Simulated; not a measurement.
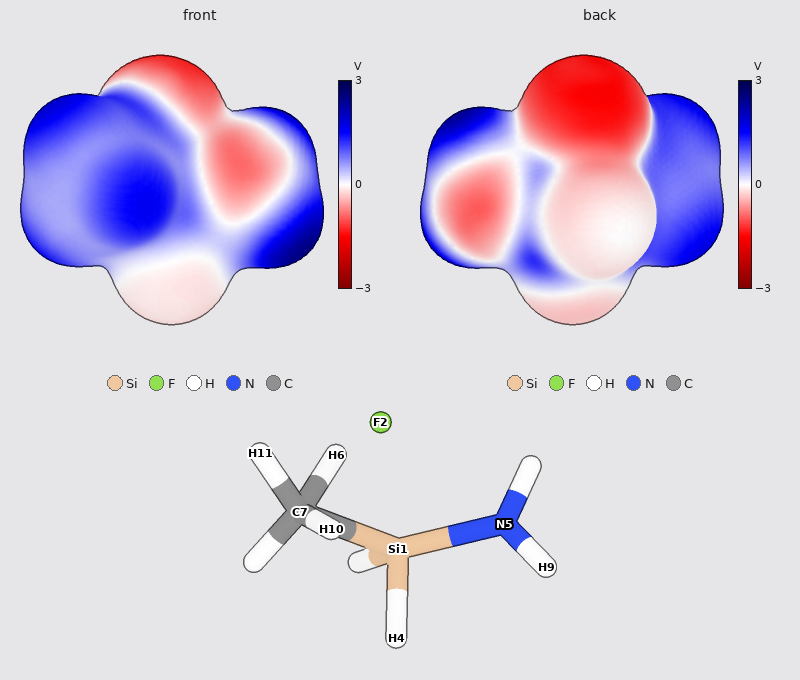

The picture shows: CH8NSi···F. The electrostatic potential painted on the density surface at 0.004 e/bohr³, seen from the front and from behind; the colour scale runs from red (negative) to blue (positive). The bare structure is drawn below in the same view.

A transition-state structure; geometry: PBE0-D4/def2-TZVP.

The calculation used an electronic-structure code, RKS PBE0-D4/def2-TZVPP.

```yaml
atoms:
  - { symbol: Si, position_ang: [-0.7022, 0.0123, 0.2517] }
  - { symbol: F, position_ang: [0.1662, -1.7283, -0.1800] }
  - { symbol: H, position_ang: [-1.9077, -0.5634, -0.3822] }
  - { symbol: H, position_ang: [-1.0071, 1.4773, 0.3465] }
  - { symbol: N, position_ang: [-0.2199, -0.2722, 1.8489] }
  - { symbol: H, position_ang: [0.5428, -0.7669, -0.7996] }
  - { symbol: C, position_ang: [0.6872, 0.4727, -1.2592] }
  - { symbol: H, position_ang: [0.1099, -1.1620, 2.1784] }
  - { symbol: H, position_ang: [-0.2866, 0.4389, 2.5544] }
  - { symbol: H, position_ang: [1.2898, 1.2037, -0.7236] }
  - { symbol: H, position_ang: [1.3671, -0.0761, -1.9284] }
  - { symbol: H, position_ang: [-0.0393, 0.9640, -1.9069] }
```

Question: Describe the electrostatic potential map.

Answer: The most negative region (about −1.5 V) lies over F2, the most positive (about +2.4 V) over H9.

Cost: the PBE0-D4/def2-TZVPP run behind this (12 atoms in its input) took 4.3 s on 4 threads of Arm Neoverse V1. The command was `dft run in.yaml --threads 4 --pin off --events-out ev --progress --plain --max-ram 9574MiB`. The host was shared, and the program was a development build.
